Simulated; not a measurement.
F2H2Si···NH3

The calculation's input:

```
crystal:
  periodic: [false, false, false]
  atoms:
    - { symbol: Si, position_ang: [0.192054, 0.01316, -0.03305] }
    - { symbol: F, position_ang: [0.346835, -0.194918, 1.55339] }
    - { symbol: H, position_ang: [1.56537, 0.117791, -0.573255] }
    - { symbol: F, position_ang: [-0.519465, 1.439651, -0.328146] }
    - { symbol: H, position_ang: [-0.56689, -1.095617, -0.640834] }
    - { symbol: "N", position_ang: [-2.549651, -0.026319, 1.264533] }
    - { symbol: H, position_ang: [-2.620448, -0.759854, 0.564323] }
    - { symbol: H, position_ang: [-2.391286, 0.864614, 0.801787] }
    - { symbol: H, position_ang: [-1.748819, -0.226308, 1.888151] }
basis:
  gaussian: { orbitals: def2-SVP }
hamiltonian:
  xc: b3lyp
relax:
  f_tol: 0.03
  max_steps: 50
output:
  orbitals: {}
```

Command:

```sh
dft run input.yaml --threads 2 --pin off --max-ram 3072MiB --backend cpu --events-out ev --progress --plain --runs-dir out
```

The fields are those of the run's last geometry, not of the input's.

Computed with RKS B3LYP/def2-SVP.

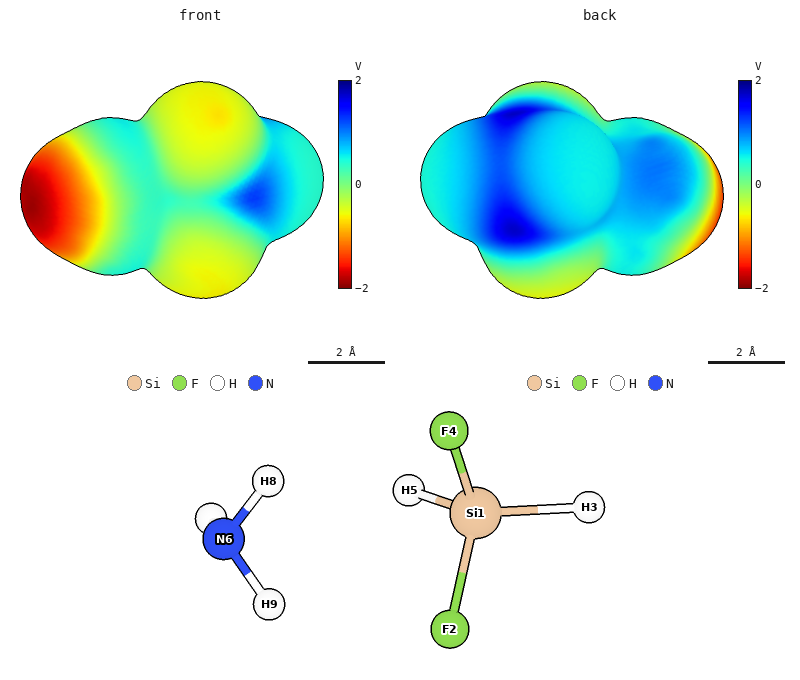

Figure 1. The electrostatic potential painted on the density surface at 0.001 e/bohr³, seen from the front and from behind; the colour scale runs from red (negative) to blue (positive). The bare structure is drawn below in the same view.

> Which sites attract a positive test charge, and which a negative one?

A positive charge is drawn to the negative regions and a negative charge to the positive ones. The most negative region (about −1.8 V, or −42 kcal/mol for a unit charge) lies over N6, the most positive (about +1.7 V, or +39 kcal/mol for a unit charge) over Si1. N6 is a likely acceptor of a hydrogen bond.

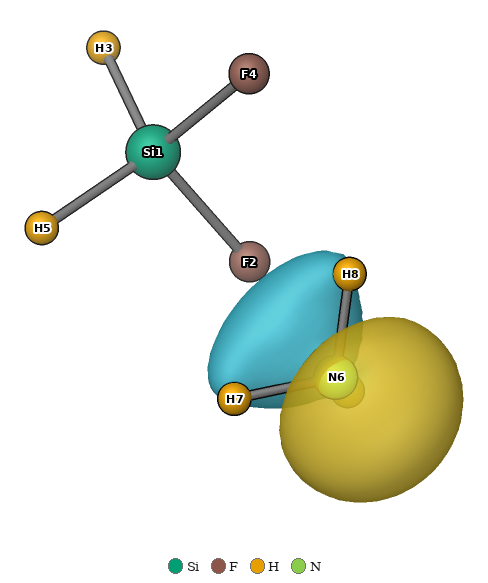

Figure 2. The HOMO at ±0.2 Å⁻³ᐟ² (yellow and cyan are the two phases), seen at an oblique angle.

> Where does this orbital lie, and at what energy?

Its weight (Hirshfeld) is mainly on N6 (about 80 %); largely a lone pair of N6. Its energy is −6.90 eV.

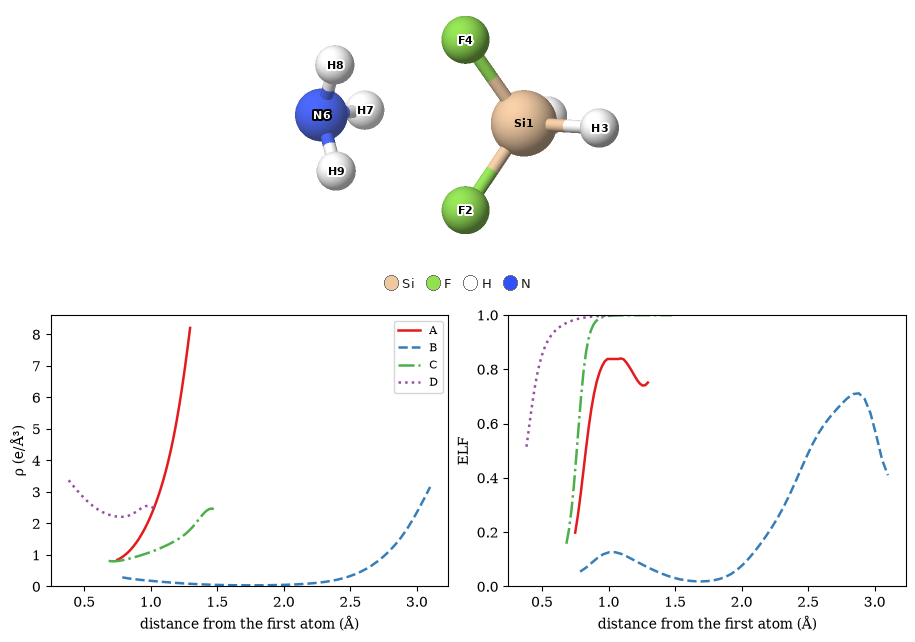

Figure 3. Electron density and electron localisation function along straight lines between neighbouring atoms. The curves leave out the atomic cores. The structure is drawn too.

> Which curve belongs to which contact (N–H, Si–F, Si–H and Si–N)? The first atom named is at distance zero.

Curve A: Si–F (1.62 Å): ρ is about 1 e/Å³ halfway; the ELF peaks at about 0.85 in the valence shell of F, 0.5 Å from its nucleus, and is about 0.40 at the midpoint. Curve B: Si1···N6 (3.49 Å): the density falls to about 0.04 e/Å³ on the way; the ELF dips to about 0 between them (a non-bonded, intermolecular contact). Curve C: Si–H (1.48 Å): the density is about 0.8 e/Å³ at the midpoint; the ELF climbs to about 1 towards the hydrogen, as it does in any bond to H. Curve D: N–H (1.02 Å): ρ is about 2.8 e/Å³ halfway; the ELF climbs to about 1 towards the hydrogen: a covalent bond by its length.

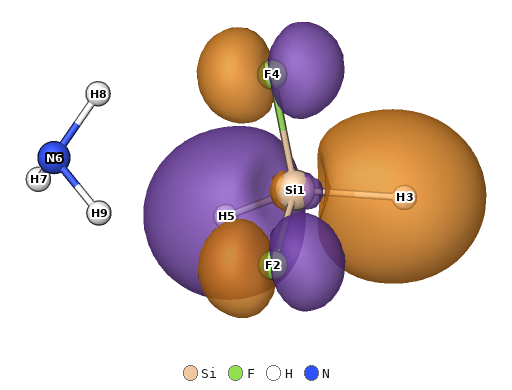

Figure 4. The HOMO−1 at ±0.1 Å⁻³ᐟ² (orange and purple are the two phases), seen at a tilt.

> Describe this orbital and give its energy.

It lies mainly on Si1 (about 30 %), H3 (about 25 %), H5 (about 25 %), F2 (about 10 %) and F4 (about 10 %). Its energy is −9.81 eV.

Time and hardware: the B3LYP/def2-SVP relaxation behind this (9 atoms in its input) took 11 s of wall time on 2 threads of Arm Neoverse V1, with a peak memory of 0.16 GiB. The host was shared with other jobs. The program was a development build.
